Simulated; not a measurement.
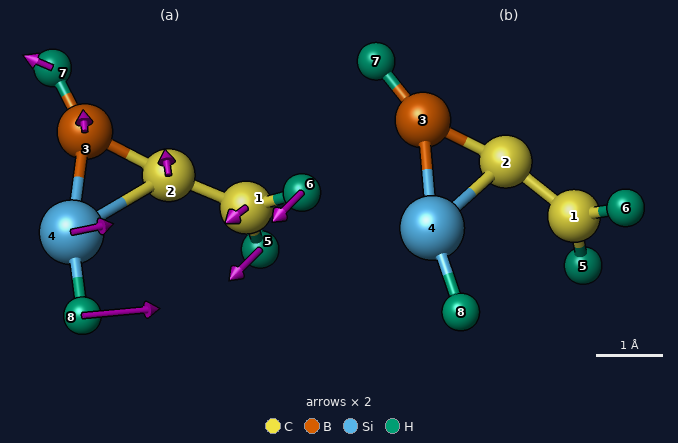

The structure of C$_{2}$H$_{4}$BSi (charge +1) before (left) and after (right) a relaxation, at one scale. The purple arrows give the displacements, 2 times their true length.

Style: ball-and-stick. Shown at a tilt.

Computed with RKS PBE0-D4/def2-TZVP.

The input:
```yaml
crystal:
  periodic: [false, false, false]
  atoms:
    - {symbol: C, position_ang: [-0.762920, 1.196940, -0.259590]}
    - {symbol: C, position_ang: [0.161290, 0.267730, -0.318650]}
    - {symbol: B, position_ang: [1.256450, -0.683470, -0.492750]}
    - {symbol: Si, position_ang: [0.239170, -1.457270, 0.854800]}
    - {symbol: H, position_ang: [-0.677570, 2.066410, 0.379820]}
    - {symbol: H, position_ang: [-1.652220, 1.172480, -0.875890]}
    - {symbol: H, position_ang: [2.196690, -0.776760, -1.157750]}
    - {symbol: H, position_ang: [-0.760880, -1.786070, 1.870010]}
basis:
  gaussian: {orbitals: def2-TZVP}
total_charge: 1
hamiltonian: {xc: pbe0, dispersion: d4}
relax: {f_tol: 0.005, max_steps: 200}
```

Describe what moved and what it gained.

Answer. H8 moves most after the best rigid fit: 0.67 Å. By element the largest moves are H 0.67 Å, Si 0.38 Å, C 0.26 Å, B 0.20 Å. Some distances before and after: C1–Si4 3.048 → 2.432 Å, C2–Si4 2.088 → 1.875 Å, B3–Si4 1.857 → 1.901 Å, C1–C2 1.312 → 1.342 Å. Among the angles between lasting bonds that change: C1–C2–Si4 125.9° → 96.8°, C2–B3–H7 137.0° → 149.5°, C2–B3–Si4 77.0° → 66.7°. The energy falls by 0.430 eV in 10 accepted moves (12 points after the start). Largest force component: 1.7 eV/Å at the start, 0.0026 eV/Å at the end. The line search rejected the trial steps at points 2, 7 of the run, counted from 0.

The PBE0-D4/def2-TZVP relaxation behind this (8 atoms in its input) took 19 s on 2 threads (processor not recorded). The program was a development build.
